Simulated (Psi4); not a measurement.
# One shape, several levels: MgO (SMILES [O]=[Mg])

We compute a comparison of 3 runs (HF-D4/6-311++G(3df,3pd), B3LYP/6-31G*) of MgO. 

Program for the calculation: Psi4 1.11.

4 further runs of the same task are left out: 4 set aside as unsound or not needed.

### 1 Starting point

MgO has 2 atoms, charge 0, and is taken as a singlet. SMILES: `[O]=[Mg]`. The shape comes from GFN2-xTB, which is rough for such elements, and wasn't checked as a minimum.

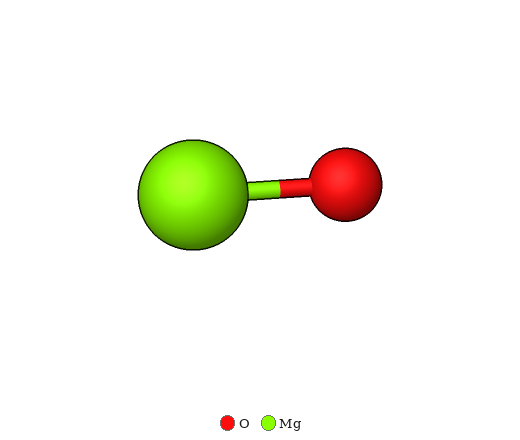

Viewed from a chosen angle; oxygen red, magnesium green.

### 2 The energy at HF-D4/6-311++G(3df,3pd) (run 1)

mgo.xyz reads:

```xyz
2
MgO
O      0.000000     0.000000     0.000000
Mg     0.000000     0.000000     1.641970
```

run.py reads:

```python
import psi4

psi4.set_memory(1600000000)
psi4.set_num_threads(1)
psi4.core.set_output_file('run.log', False)

with open('mgo.xyz') as f:
    atoms = ''.join(f.readlines()[2:])
m = psi4.geometry('0 1\n' + atoms + 'no_reorient\nno_com')

psi4.set_options({
    'basis': '6-311++G(3df,3pd)',
    'scf_type': 'pk',
})

e = psi4.energy("hf-d4")
print(f'hf-d4 energy: {e:.10f} Eh')
for k, v in sorted(psi4.core.scalar_variables().items()):
    print(f'{k:45s} {v:18.10f}')
```

On the command line:

```sh
python run.py
```

run.log:

```text
[...]
  Running in c2v symmetry.
[...]
  Nuclear repulsion =   30.939062360652148
[...]
  Multiplicity = 1
[...]
  Nalpha       = 10
  Nbeta        = 10
[...]
    Number of basis functions: 86
[...]
   @RHF iter   1:  -273.99889621335836   -5.83841e-01   1.89156e-02 DIIS/ADIIS
[...]
   @RHF iter  11:  -274.37253863355795   -2.77918e-08   6.62864e-07 DIIS
[...]
    Orbital Energies [Eh]
    ---------------------
    Doubly Occupied:
       1A1   -49.042334     2A1   -20.420911     3A1    -3.779103
       4A1    -2.298256     1B2    -2.298190     1B1    -2.298190
       5A1    -1.077944     2B1    -0.344275     2B2    -0.344275
       6A1    -0.330220
[...]
  @RHF Final Energy:  -274.37253863355795
   => Energetics <=
    Nuclear Repulsion Energy =             30.9390623606521480
    One-Electron Energy =                -446.1491742230603563
    Two-Electron Energy =                 140.8409348811751443
    Total Energy =                       -274.3725386335579515
[...]
 Multipole Moments:
 ------------------------------------------------------------------------------------
     Multipole            Electronic (a.u.)      Nuclear  (a.u.)        Total (a.u.)
 ------------------------------------------------------------------------------------
 L = 1.  Multiply by 2.5417464519 to convert [e a0] to [Debye]
 Dipole X            :          0.0000000            0.0000000            0.0000000
 Dipole Y            :          0.0000000            0.0000000            0.0000000
 Dipole Z            :        -33.5473260           37.2344833            3.6871572
 Magnitude           :                                                    3.6871572
[...]
```

Standard output:

```text
hf-d4 energy: -274.3725386336 Eh
CURRENT ENERGY                                   -274.3725386336
CURRENT REFERENCE ENERGY                         -274.3725386336
DD SOLVATION ENERGY                                 0.0000000000
DISPERSION CORRECTION ENERGY                       -0.0033616523
HF KINETIC ENERGY                                 274.3486099449
HF POTENTIAL ENERGY                              -548.7211485785
HF TOTAL ENERGY                                  -274.3691769812
HF VIRIAL RATIO                                     2.0000872200
HF-D4(BJ,EEQ)ATM DISPERSION CORRECTION ENERGY      -0.0033616523
NUCLEAR REPULSION ENERGY                           30.9390623607
ONE-ELECTRON ENERGY                              -446.1491742231
PCM POLARIZATION ENERGY                             0.0000000000
PE ENERGY                                           0.0000000000
SCF ITERATION ENERGY                             -274.3725386336
SCF ITERATIONS                                     11.0000000000
SCF TOTAL ENERGY                                 -274.3725386336
TWO-ELECTRON ENERGY                               140.8409348812
```

Run time: 5.1 s. Hardware: 1 thread of Intel Xeon Platinum 8175M at 2.50GHz (Skylake/Cascade Lake), shared host; peak memory 0.31 GiB.

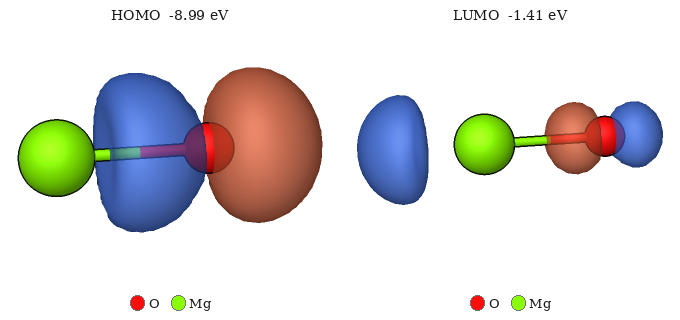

Frontier orbitals of this run, surfaces at ±0.2 Å^-3/2.

### 3 The energy at HF-D4/6-311++G(3df,3pd) (Cholesky decomposition) (run 2)

calc.in reads:

```
memory 1600 mb

molecule {
  O      0.00000000     0.00000000     0.00000000
  Mg     0.00000000     0.00000000     3.10287360
  units au
  no_reorient
  no_com
}

set basis 6-311++G(3df,3pd)
set scf_type cd

E = energy("hf-d4")
```

On the command line:

```sh
psi4 -n 1 calc.in calc.out
```

calc.out:

```text
[...]
  Running in c2v symmetry.
[...]
  Nuclear repulsion =   30.939062422652341
[...]
  Multiplicity = 1
[...]
  Nalpha       = 10
  Nbeta        = 10
[...]
    Number of basis functions: 86
[...]
   @RHF iter   1:  -273.99895981819725   -5.83953e-01   1.89156e-02 ADIIS/DIIS
[...]
   @RHF iter  11:  -274.37255880489886   -2.76075e-08   6.62672e-07 DIIS
[...]
    Orbital Energies [Eh]
    ---------------------
    Doubly Occupied:
       1A1   -49.042315     2A1   -20.420874     3A1    -3.779033
       4A1    -2.298240     1B2    -2.298174     1B1    -2.298174
       5A1    -1.077953     2B2    -0.344281     2B1    -0.344277
       6A1    -0.330229
[...]
  @RHF Final Energy:  -274.37255880489886
   => Energetics <=
    Nuclear Repulsion Energy =             30.9390624226523414
    One-Electron Energy =                -446.1495091740226826
    Two-Electron Energy =                 140.8412495987985551
    Total Energy =                       -274.3725588048988584
[...]
 Multipole Moments:
 ------------------------------------------------------------------------------------
     Multipole            Electronic (a.u.)      Nuclear  (a.u.)        Total (a.u.)
 ------------------------------------------------------------------------------------
 L = 1.  Multiply by 2.5417464519 to convert [e a0] to [Debye]
 Dipole X            :          0.0000000            0.0000000            0.0000000
 Dipole Y            :          0.0000000            0.0000000            0.0000000
 Dipole Z            :        -33.5471549           37.2344832            3.6873283
 Magnitude           :                                                    3.6873283
[...]
```

Run time: 5.7 s. Hardware: 1 thread of Intel Xeon Platinum 8175M at 2.50GHz (Skylake/Cascade Lake), shared host; peak memory 0.23 GiB.

### 4 The energy at B3LYP/6-31G(d) (Cartesian functions) (run 3)

job.dat reads:

```
memory 1.6 GB

molecule {
  0 1
  O      0.00000000     0.00000000     0.00000000
  Mg     0.00000000     0.00000000     3.10287360
  units au
  symmetry c1
  no_reorient
  no_com
}

set {
  basis                6-31G*
  puream               false
  e_convergence        1e-09
  d_convergence        1e-08
  scf_type             pk
  dft_radial_points    99
  dft_spherical_points 590
}

result = energy("b3lyp")
```

On the command line:

```sh
psi4 -n 1 job.dat job.out
```

job.out:

```text
[...]
  Running in c1 symmetry.
[...]
  Nuclear repulsion =   30.939062422652341
[...]
  Multiplicity = 1
[...]
  Nalpha       = 10
  Nbeta        = 10
[...]
    Number of basis functions: 34
[...]
   @RKS iter   1:  -274.62239357963870    2.64423e-02   3.15669e-02 ADIIS/DIIS
[...]
   @RKS iter  13:  -275.21069445651028   -1.08002e-12   6.00430e-10 DIIS
[...]
    Orbital Energies [Eh]
    ---------------------
    Doubly Occupied:
       1A    -46.822448     2A    -19.061375     3A     -3.117976
       4A     -1.861993     5A     -1.860425     6A     -1.860425
       7A     -0.798214     8A     -0.244450     9A     -0.218171
      10A     -0.218171
[...]
  @RKS Final Energy:  -275.21069445651028
   => Energetics <=
    Nuclear Repulsion Energy =             30.9390624226523414
    One-Electron Energy =                -445.6743580738846049
    Two-Electron Energy =                 159.7830211561670524
    DFT Exchange-Correlation Energy =     -20.2584199614450426
    Empirical Dispersion Energy =           0.0000000000000000
    VV10 Nonlocal Energy =                  0.0000000000000000
    Total Energy =                       -275.2106944565102822
[...]
 Multipole Moments:
 ------------------------------------------------------------------------------------
     Multipole            Electronic (a.u.)      Nuclear  (a.u.)        Total (a.u.)
 ------------------------------------------------------------------------------------
 L = 1.  Multiply by 2.5417464519 to convert [e a0] to [Debye]
 Dipole X            :          0.0000000            0.0000000            0.0000000
 Dipole Y            :          0.0000000            0.0000000            0.0000000
 Dipole Z            :        -34.7715789           37.2344832            2.4629043
 Magnitude           :                                                    2.4629043
[...]
```

Wall time 5.1 s (1 thread of Intel Xeon Platinum 8175M at 2.50GHz (Skylake/Cascade Lake), shared host); peak memory 0.3 GiB.

### 5 All runs side by side

```tsv
run	level	integrals	integral approximation	energy (Eh)	dipole moment (D)	HOMO energy (eV)	LUMO energy (eV)	wall time
1	HF-D4/6-311++G(3df,3pd)	pk	none	-274.372539	9.37	-8.99	-1.41	5.1 s
2	HF-D4/6-311++G(3df,3pd) (Cholesky decomposition)	cd	Cholesky	-274.372559	9.37	-8.99	-1.41	5.7 s
3	B3LYP/6-31G* (Cartesian functions)	pk	none	-275.210694	6.26	-5.94	-3.62	5.1 s
```

### 6 What came out

| quantity | value |
| --- | --- |
| run 3: total energy | -275.21069 Eh |
| run 3: dipole moment | 6.26 D |
| run 3: HOMO energy | -5.94 eV |
| run 3: LUMO energy | -3.62 eV |
| run 3: HOMO–LUMO gap | 2.31 eV |

What this shows: The dipole moment (its size) runs from 6.26 D (B3LYP/6-31G*) to 9.37 D (HF-D4/6-311++G(3df,3pd)). The two ends differ in method and basis. The HOMO–LUMO gap runs from 2.31 eV (B3LYP/6-31G*) to 7.58 eV (HF-D4/6-311++G(3df,3pd)). All runs together took 16 s, the longest 5.7 s.
